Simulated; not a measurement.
A series of calculations on C2H6BNS

**1. Relaxation**

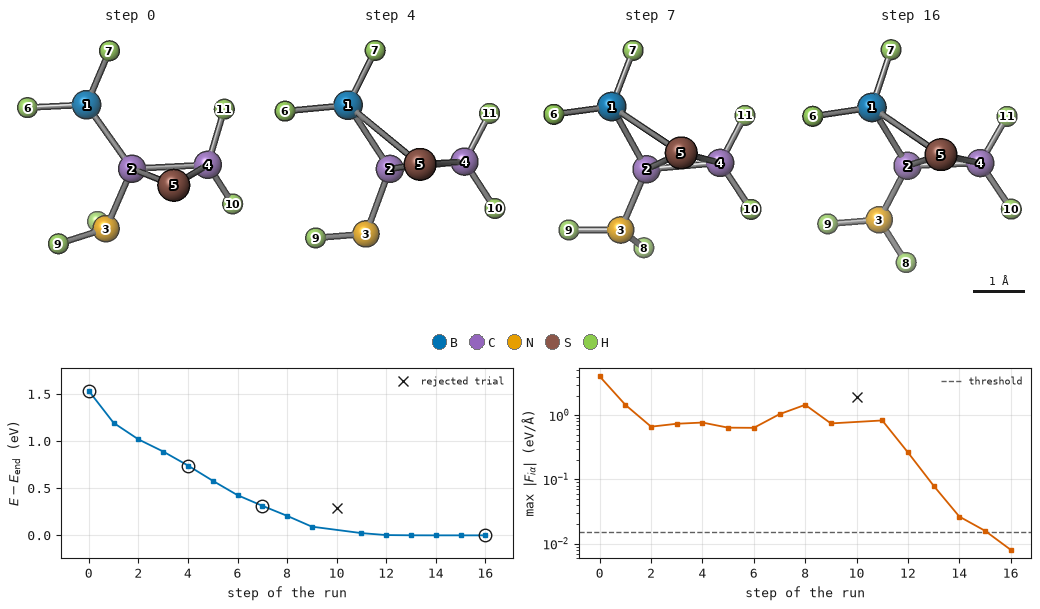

Frames of a relaxation of C₂H₆BNS, marked on the history of the run. A ball-and-stick model, seen at a tilt.

The run was meant to prepare an end point of a later path (torsion) calculation, from a guessed geometry; whether the relaxed structure still is that end point isn't judged here.

Theory: RKS PBE/def2-SVP.

The input:
```yaml
crystal:
  periodic: [false, false, false]
  atoms:
    - { symbol: B, position_ang: [-1.4302, -0.1737, 0.2246] }
    - { symbol: C, position_ang: [0.0813, 0.1536, 0.0474] }
    - { symbol: "N", position_ang: [0.9381, -0.1628, 1.1478] }
    - { symbol: C, position_ang: [0.7729, 0.0516, -1.2811] }
    - { symbol: S, position_ang: [0.4783, 1.7778, -0.7261] }
    - { symbol: H, position_ang: [-1.9373, -0.2878, 1.286] }
    - { symbol: H, position_ang: [-2.165, -0.1176, -0.7254] }
    - { symbol: H, position_ang: [0.9142, -1.1683, 1.3595] }
    - { symbol: H, position_ang: [0.6385, 0.3716, 2.0471] }
    - { symbol: H, position_ang: [1.7661, -0.2732, -1.2667] }
    - { symbol: H, position_ang: [0.0087, -0.2282, -2.0926] }
basis:
  gaussian: { orbitals: def2-SVP }
hamiltonian:
  xc: pbe
relax:
  f_tol: 0.015
  max_steps: 40
output:
  orbitals: {}
```

Command:
```bash
dft run input.yaml --threads 2 --pin off --max-ram 3072MiB --backend cpu --events-out ev --progress --plain --runs-dir out
```

**Describe the path.**

The largest move after the best rigid fit is that of H8, 1.07 Å. Largest moves by element: H 1.07 Å, S 0.66 Å, B 0.48 Å, N 0.45 Å, C 0.44 Å. Some distances before and after: B1–S5 2.890 → 2.049 Å, C2–S5 1.842 → 2.144 Å, C2–N3 1.430 → 1.336 Å, N3–H9 1.088 → 1.022 Å. Bond angles that change, for instance: B1–C2–S5 116.3° → 64.7°, B1–C2–C4 122.3° → 106.7°, N3–C2–S5 112.9° → 128.1°. Over 15 accepted moves (16 points after the start) the energy falls by 1.534 eV. The largest force component goes from 4 to 0.008 eV/Å. The line search rejected the trial step at point 10 of the run, counted from 0. From step 0 to 4: H6 moves most (0.56 Å), energy −0.793 eV. From step 4 to 7: H9 moves most (0.50 Å), energy −0.428 eV. From step 7 to 16: H8 moves most (0.52 Å), energy −0.314 eV.

| step | E − E(0), eV | largest force component, eV/Å | note |
| --- | --- | --- | --- |
| 0 | 0.0000 | 4.0172 |  |
| 1 | -0.3395 | 1.4482 |  |
| 2 | -0.5147 | 0.6626 |  |
| 3 | -0.6440 | 0.7358 |  |
| 4 | -0.7926 | 0.7680 |  |
| 5 | -0.9543 | 0.6394 |  |
| 6 | -1.1074 | 0.6356 |  |
| 7 | -1.2202 | 1.0372 |  |
| 8 | -1.3269 | 1.4510 |  |
| 9 | -1.4420 | 0.7447 |  |
| 10 | -1.2402 | 1.9371 | rejected |
| 11 | -1.5104 | 0.8282 |  |
| 12 | -1.5312 | 0.2631 |  |
| 13 | -1.5336 | 0.0797 |  |
| 14 | -1.5342 | 0.0264 |  |
| 15 | -1.5342 | 0.0158 |  |
| 16 | -1.5343 | 0.0080 |  |

**2. Relaxation**

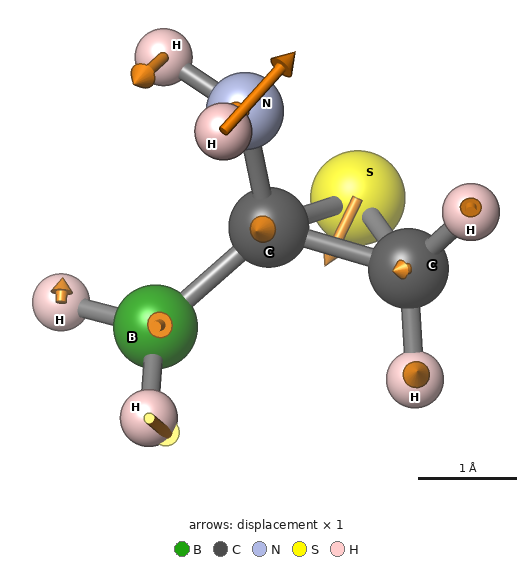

A relaxation of C2H6BNS. The starting structure is drawn; orange arrows show the displacements, at their true length. The two geometries are superimposed by the best rigid fit.

A ball-and-stick model, seen from a free direction.

The run was meant to prepare an end point of a later path (torsion) calculation, from a guessed geometry; whether the relaxed structure still is that end point isn't judged here.

Computed with RKS PBE/def2-SVP.

Input
```yaml
crystal:
  periodic: [false, false, false]
  atoms:
    - { symbol: B, position_ang: [-1.4302, -0.1737, 0.2246] }
    - { symbol: C, position_ang: [0.0813, 0.1536, 0.0474] }
    - { symbol: "N", position_ang: [0.41611, 1.5235, -0.19003] }
    - { symbol: C, position_ang: [1.15458, -0.59164, 0.78653] }
    - { symbol: S, position_ang: [1.05063, -1.01275, -0.99853] }
    - { symbol: H, position_ang: [-1.9373, -0.2878, 1.286] }
    - { symbol: H, position_ang: [-2.165, -0.1176, -0.7254] }
    - { symbol: H, position_ang: [0.11181, 2.12032, 0.58948] }
    - { symbol: H, position_ang: [-0.05968, 1.89439, -1.09565] }
    - { symbol: H, position_ang: [1.99016, -0.03711, 1.08058] }
    - { symbol: H, position_ang: [0.68012, -1.43292, 1.40939] }
basis:
  gaussian: { orbitals: def2-SVP }
hamiltonian:
  xc: pbe
relax:
  f_tol: 0.015
  max_steps: 40
```

Run as
```bash
dft run input.yaml --threads 2 --pin off --max-ram 3072MiB --backend cpu --events-out ev --progress --plain --runs-dir out
```

What did the optimiser do to the structure, and how much energy did it gain?

Answer. The atom that moves furthest after the best rigid fit is H8 (1.21 Å). Largest moves by element: H 1.21 Å, S 0.79 Å, C 0.46 Å, B 0.39 Å, N 0.33 Å. Among the contacts that change: B1–S5 2.890 → 2.049 Å, C2–S5 1.842 → 2.145 Å, C2–N3 1.430 → 1.336 Å, N3–H9 1.088 → 1.022 Å. Bond angles that change, for instance: B1–C2–S5 116.3° → 64.7°, B1–C2–C4 122.3° → 106.7°, N3–C2–S5 112.9° → 128.1°. After 15 accepted moves (16 points after the start) the energy has fallen by 35.8 kcal/mol. The largest force component goes from 3.3 to 0.0046 eV/Å. The line search rejected the trial step at point 12 of the run, counted from 0. The run took 20 s on 2 threads of Intel(R) Xeon(R) 6975P-C (Granite Rapids) (shared host), peak memory 0.17 GiB.

**3. Path**

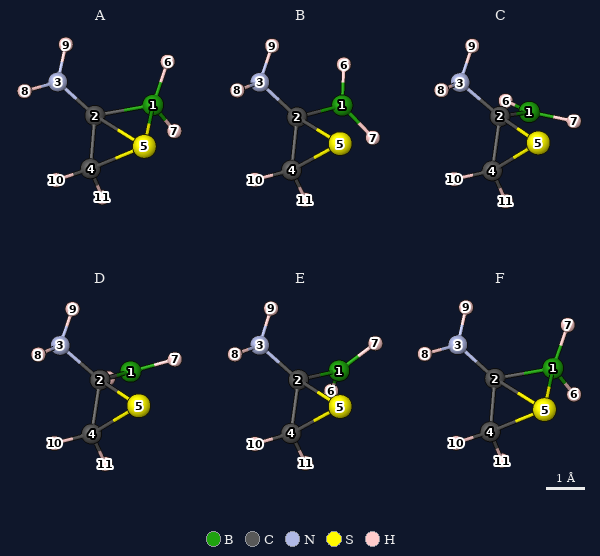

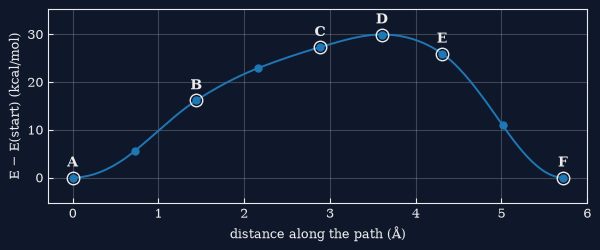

NEB run on C2H6BNS. Images are numbered from 0 (start) to 8 (end). Frames A to F are images 0, 2, 4, 5, 6, 8. Style: ball-and-stick. Shown at a tilt.

All numbers below come from RKS PBE/def2-SVP. Run with 7 movable images; climbing image; force threshold 0.05 eV/Å; iteration limit 60; starting path by image-dependent pair potential.

Read off the barrier and say what moves.

The barrier is about 29.9 kcal/mol in both directions, with image 5 at the top; the ends have the same energy. The motion is a rotation about the B1–C2 bond. No bond forms or breaks between the ends. Among the angles between lasting bonds that change up to the highest image: B1–C2–S5 64.7° → 115.2°, B1–C2–N3 128.3° → 115.2°. The band is converged. At the top, the vibrational analysis gives one imaginary mode (344i cm⁻¹), as a transition state must have.

Cost: 87 s on 2 threads of Intel(R) Xeon(R) 6975P-C (Granite Rapids), with other jobs on the host, peak memory 0.16 GiB.
